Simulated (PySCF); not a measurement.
```xyz
10
charge 0, multiplicity 1
C    -1.5702   -0.5645   -0.0537
C    -0.7411    0.7029   -0.1977
N     0.6460    0.4472   -0.2359
C     1.7048   -0.0841   -0.2264
S     3.1499   -0.7360   -0.2228
H    -2.6405   -0.3121   -0.0320
H    -1.3914   -1.2473   -0.8971
H    -1.3194   -1.0932    0.8774
H    -1.0227    1.2433   -1.1179
H    -0.9471    1.3936    0.6383
```

Work out the structure from the coordinates.

Formula C₃H₅NS. As SMILES it reads `CCN=C=S`. It has no ring. This geometry has Cs symmetry. Coordination, clear cases only: 2 C tetrahedral; 1 C linear.

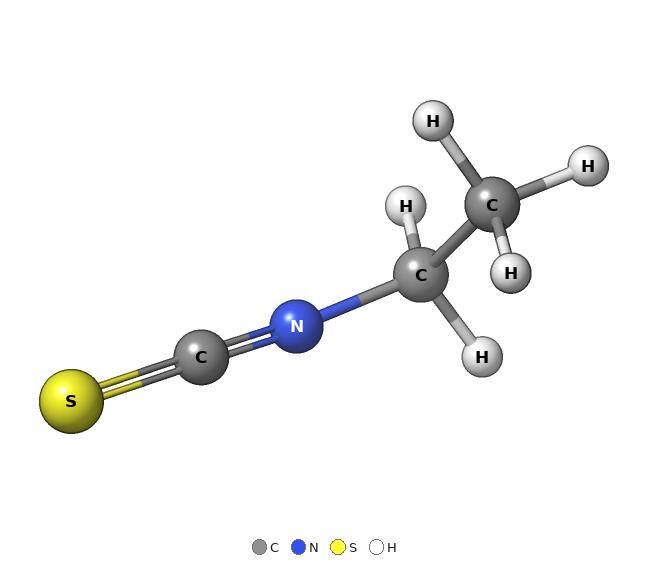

(Drawn from a calculation with PySCF.)

Timing: the PySCF run behind this (10 atoms in its input) took 4.8 min of wall time on one thread (processor not recorded).
